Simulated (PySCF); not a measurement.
## Electronic structure of C6H10FNO (SMILES COC1=C(F)N(C)CC1) in real space

```yaml
atoms:
  - { symbol: C, position_ang: [2.8690, 0.8634, -0.4345] }
  - { symbol: O, position_ang: [2.2277, -0.3914, -0.4038] }
  - { symbol: C, position_ang: [0.8994, -0.3785, -0.0949] }
  - { symbol: C, position_ang: [0.0414, 0.6031, 0.1835] }
  - { symbol: F, position_ang: [0.2525, 1.9361, 0.1888] }
  - { symbol: N, position_ang: [-1.2306, 0.1616, 0.5794] }
  - { symbol: C, position_ang: [-2.3761, 0.9471, 0.1809] }
  - { symbol: C, position_ang: [-1.2775, -1.2595, 0.2430] }
  - { symbol: C, position_ang: [0.1867, -1.6971, 0.0783] }
  - { symbol: H, position_ang: [3.9116, 0.6614, -0.6729] }
  - { symbol: H, position_ang: [2.8043, 1.3659, 0.5352] }
  - { symbol: H, position_ang: [2.4364, 1.5146, -1.2001] }
  - { symbol: H, position_ang: [-2.5914, 0.8644, -0.8942] }
  - { symbol: H, position_ang: [-3.2452, 0.6030, 0.7405] }
  - { symbol: H, position_ang: [-2.1895, 1.9905, 0.4266] }
  - { symbol: H, position_ang: [-1.8350, -1.4073, -0.6935] }
  - { symbol: H, position_ang: [-1.7922, -1.8038, 1.0371] }
  - { symbol: H, position_ang: [0.3410, -2.3555, -0.7762] }
  - { symbol: H, position_ang: [0.5577, -2.2087, 0.9691] }
```

Geometry: GFN2-xTB.

Method: PBE0/pcSseg-1, SCF density, gas phase, non-relativistic (PySCF 2.14.0).

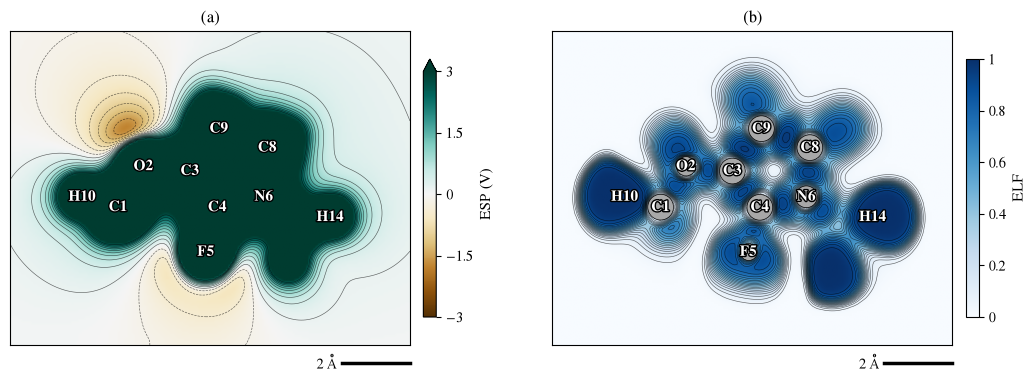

Figure 1. (a) molecular electrostatic potential; (b) electron localisation function on the plane of atoms O2, C3 and C4. Grey discs cover the atomic cores in the ELF map.

> What does the map show?

The plane passes through C, O, F, N and H nuclei. C–C (1.33 Å): the ELF peaks at about 0.90 between the atoms: a multiple bond. C–F (1.35 Å): the ELF peaks at about 0.85 between the atoms: a shared but strongly polarised pair. C–O (1.36 Å): the ELF peaks at about 0.90 between the atoms, as expected for a polar covalent bond. C–N (1.40 Å): the ELF peaks at about 0.95 between the atoms (a covalent bond). C–H (1.09 Å): the ELF climbs to about 1 towards the hydrogen, as it does in any bond to H; a covalent bond by its length. The ELF also peaks beside F5 and O2, away from the bonds: lone-pair regions. In this plane, outside the dense part of the molecule, the potential is most negative (−1.8 V) near O2.

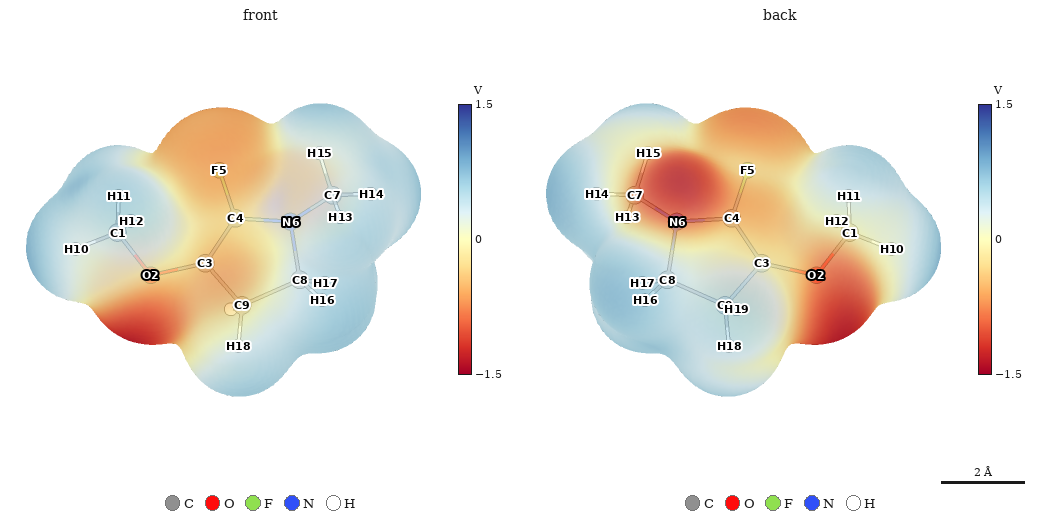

Figure 2. The electrostatic potential painted on the density surface at 0.002 e/bohr³, seen from the front and from behind; red is negative and blue positive.

> Describe the electrostatic potential map.

The most negative region (about −1.3 V, or −30 kcal/mol for a unit charge) lies over O2 and N6, the most positive (about +0.8 V, or +18 kcal/mol for a unit charge) over C1, H10, H14 and H17.

> How polar is the molecule by this calculation?

Its dipole moment is 0.99 D.

Run time: the PBE0/pcSseg-1 NMR shielding run behind this (19 atoms in its input) took 44 s of wall time on one thread of Arm Neoverse V1, with a peak memory of 0.91 GiB. The host was shared with other jobs, which can slow a run.
